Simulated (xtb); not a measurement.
# One shape, several levels: CH6GeOS (SMILES C[S][GeH2][OH])

Aim: a comparison of 4 runs (GFN-FF, GFN2-xTB, GFN0-xTB, GFN1-xTB) of CH6GeOS. 

Program for the calculation: xtb 6.7.1.

2 further runs of the same task are left out: 2 set aside as unsound or not needed.

### 1 The structure to begin with

The species is CH6GeOS (10 atoms), meant as a singlet with charge 0. SMILES: `C[S][GeH2][OH]`. The shape was relaxed beforehand at GFN2-xTB. This is one conformer, not always the lowest.

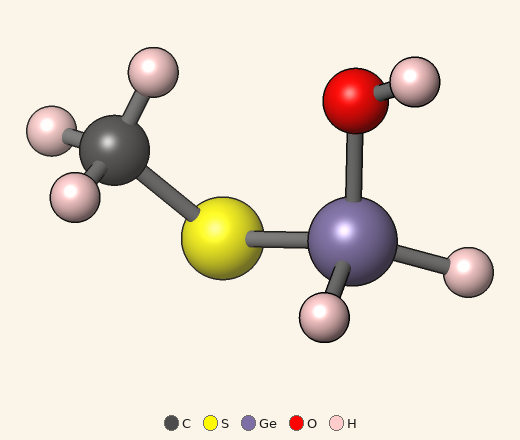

The structure, seen from a chosen angle (carbon dark grey, sulfur yellow, germanium purple, oxygen red, hydrogen pink).

### 2 Energy and gradient at GFN-FF (run 1)

start.xyz

```xyz
10
CH6GeOS
C     -1.179800     1.116280    -0.677310
S     -1.516680    -0.382240     0.314570
Ge     0.534110    -0.925440     0.879770
O      1.480760    -0.665560    -0.578340
H     -0.428140     0.893580    -1.426930
H     -0.851750     1.923000    -0.029130
H     -2.118540     1.379120    -1.151850
H      0.622870    -2.377850     1.291080
H      1.154840    -0.044930     1.955670
H      2.385320    -0.967160    -0.574520
```

The run is started by

```bash
$ xtb start.xyz --gfnff --grad | tee out.txt
```

The program printed:

```text
* xtb version 6.7.1
[...]
         ::                     SUMMARY                     ::
         :::::::::::::::::::::::::::::::::::::::::::::::::::::
         :: total energy              -1.045103186244 Eh    ::
         :: gradient norm              0.052794048449 Eh/a0 ::
         ::.................................................::
         :: bond energy               -1.041140444771 Eh    ::
         :: angle energy               0.021307460246 Eh    ::
         :: torsion energy            -0.000004355365 Eh    ::
         :: repulsion energy           0.059174310691 Eh    ::
         :: electrostat energy        -0.079176939042 Eh    ::
         :: dispersion energy         -0.004538158001 Eh    ::
         :: HB energy                  0.000000000000 Eh    ::
         :: XB energy                  0.000000000000 Eh    ::
         :: bonded atm energy         -0.000725060001 Eh    ::
         :: external energy            0.000000000000 Eh    ::
         :: add. restraining           0.000000000000 Eh    ::
         :: total charge              -0.000000000000 e     ::
[...]
molecular dipole:
                 x           y           z       tot (Debye)
 q only:        0.222       0.112       0.345       1.080
           -------------------------------------------------
          | TOTAL ENERGY               -1.045103186244 Eh   |
          | GRADIENT NORM               0.052794048449 Eh/α |
           -------------------------------------------------
########################################################################
[WARNING] Runtime exception occurred
-1- gfnff_setup: Could not read topology file.
########################################################################
[...]
```

Standard error:

```text
normal termination of xtb
```

It took 0.026 s on 1 thread of Intel Xeon Platinum 8488C (Sapphire Rapids), shared host.

### 3 Energy and gradient at GFN2-xTB (run 2)

coord

```
$coord
     -2.229498881833      2.109463478397     -1.279930401470  c
     -2.866109818697     -0.722328913877      0.594451147024  s
      1.009321620424     -1.748828144774      1.662524352662  ge
      2.798230856301     -1.257726119506     -1.092904206916  o
     -0.809067342997      1.688621470443     -2.696506899012  h
     -1.609574226650      3.633943337655     -0.055047722010  h
     -4.003460384065      2.606159092994     -2.176681036650  h
      1.177053711246     -4.493485265441      2.439787604982  h
      2.182331317763     -0.084905394779      3.695680690147  h
      4.507601519592     -1.827667518693     -1.085685453120  h
$end
```

The run is started by

```bash
$ xtb coord --gfn2 --grad --json | tee xtb.out
```

The program printed:

```text
* xtb version 6.7.1
[...]
          :  # basis functions                  34          :
[...]
          :  # electrons                        26          :
[...]
          :  Hamiltonian                  GFN2-xTB          :
[...]
          :  net charge                          0          :
          :  unpaired electrons                  0          :
[...]
   *** convergence criteria satisfied after 12 iterations ***
[...]
         ::                     SUMMARY                     ::
         :::::::::::::::::::::::::::::::::::::::::::::::::::::
         :: total energy             -14.477858771596 Eh    ::
         :: gradient norm              0.000631780665 Eh/a0 ::
         :: HOMO-LUMO gap              4.581097862072 eV    ::
         ::.................................................::
         :: SCC energy               -14.575193377387 Eh    ::
         :: -> isotropic ES            0.022016979382 Eh    ::
         :: -> anisotropic ES         -0.000608270946 Eh    ::
         :: -> anisotropic XC          0.006120154653 Eh    ::
         :: -> dispersion             -0.005899975836 Eh    ::
         :: repulsion energy           0.097334605791 Eh    ::
         :: add. restraining           0.000000000000 Eh    ::
         :: total charge               0.000000000000 e     ::
         :::::::::::::::::::::::::::::::::::::::::::::::::::::
[...]
        13        2.0000           -0.3693526             -10.0506 (HOMO)
        14                         -0.2010004              -5.4695 (LUMO)
[...]
          | TOTAL ENERGY              -14.477858771596 Eh   |
          | GRADIENT NORM               0.000631780665 Eh/α |
          | HOMO-LUMO GAP               4.581097862072 eV   |
           -------------------------------------------------
[...]
```

Standard error:

```text
normal termination of xtb
```

Run time: 0.034 s. Hardware: 1 thread of Intel Xeon Platinum 8488C (Sapphire Rapids), shared host.

Run 3 isn't shown in full; the table further down has it.

### 4 Energy and gradient at GFN1-xTB (run 4)

start.xyz

```xyz
10

C     -1.17980000     1.11628000    -0.67731000
S     -1.51668000    -0.38224000     0.31457000
Ge     0.53411000    -0.92544000     0.87977000
O      1.48076000    -0.66556000    -0.57834000
H     -0.42814000     0.89358000    -1.42693000
H     -0.85175000     1.92300000    -0.02913000
H     -2.11854000     1.37912000    -1.15185000
H      0.62287000    -2.37785000     1.29108000
H      1.15484000    -0.04493000     1.95567000
H      2.38532000    -0.96716000    -0.57452000
```

The run is started by

```bash
$ xtb start.xyz --gfn1 --json --grad > xtb.out 2> xtb.err
```

The program printed:

```text
* xtb version 6.7.1
[...]
          :  # basis functions                  40          :
[...]
          :  # electrons                        26          :
[...]
          :  Hamiltonian                  GFN1-xTB          :
[...]
          :  net charge                          0          :
          :  unpaired electrons                  0          :
[...]
   *** convergence criteria satisfied after 11 iterations ***
[...]
         ::                     SUMMARY                     ::
         :::::::::::::::::::::::::::::::::::::::::::::::::::::
         :: total energy             -15.459142790467 Eh    ::
         :: gradient norm              0.028607735390 Eh/a0 ::
         :: HOMO-LUMO gap              5.465808028372 eV    ::
         ::.................................................::
         :: SCC energy               -15.559908366415 Eh    ::
         :: -> electrostatic           0.060276692936 Eh    ::
         :: repulsion energy           0.104069605078 Eh    ::
         :: dispersion energy         -0.003304029129 Eh    ::
         :: halogen bond corr.         0.000000000000 Eh    ::
         :: add. restraining           0.000000000000 Eh    ::
         :: total charge              -0.000000000000 e     ::
         :::::::::::::::::::::::::::::::::::::::::::::::::::::
[...]
        13        2.0000           -0.4138886             -11.2625 (HOMO)
        14                         -0.2130239              -5.7967 (LUMO)
[...]
          | TOTAL ENERGY              -15.459142790467 Eh   |
          | GRADIENT NORM               0.028607735390 Eh/α |
          | HOMO-LUMO GAP               5.465808028372 eV   |
           -------------------------------------------------
[...]
```

Standard error:

```text
normal termination of xtb
```

It took 0.038 s on 1 thread of Intel Xeon Platinum 8488C (Sapphire Rapids), shared host.

### 5 All runs side by side

| run | level | energy (Eh) | dipole moment (D) | dispersion energy (kJ/mol) | largest force (eV/Å) | wall time |
| --- | --- | --- | --- | --- | --- | --- |
| 1 | GFN-FF | -1.045103 | 1.08 | -11.91 | 1.549 | 0.026 s |
| 2 | GFN2-xTB | -14.477859 | 2.72 | -15.49 | 0.021 | 0.034 s |
| 3 | GFN0-xTB | -14.066063 | 2.05 | -6.39 | 0.488 | 0.03 s |
| 4 | GFN1-xTB | -15.459143 | 1.83 | -8.67 | 0.955 | 0.038 s |

### 6 What came out

| quantity | value |
| --- | --- |
| run 4: total energy | -15.45914 Eh |
| run 4: dipole moment | 1.83 D |
| run 4: HOMO energy | -11.26 eV |
| run 4: LUMO energy | -5.80 eV |
| run 4: HOMO–LUMO gap | 5.47 eV |
| run 4: dispersion energy | -8.67 kJ/mol |
| run 4: largest force on an atom | 0.955 eV/Å |

What this shows: The dipole moment (its size) runs from 1.08 D (GFN-FF) to 2.72 D (GFN2-xTB). Over runs 2, 3, 4 the HOMO–LUMO gap runs from 4.58 eV (GFN2-xTB) to 5.47 eV (GFN1-xTB). Force-field and semi-empirical energies have zeros of their own, so their totals don't compare. All runs together took 0.13 s, the longest 0.038 s.
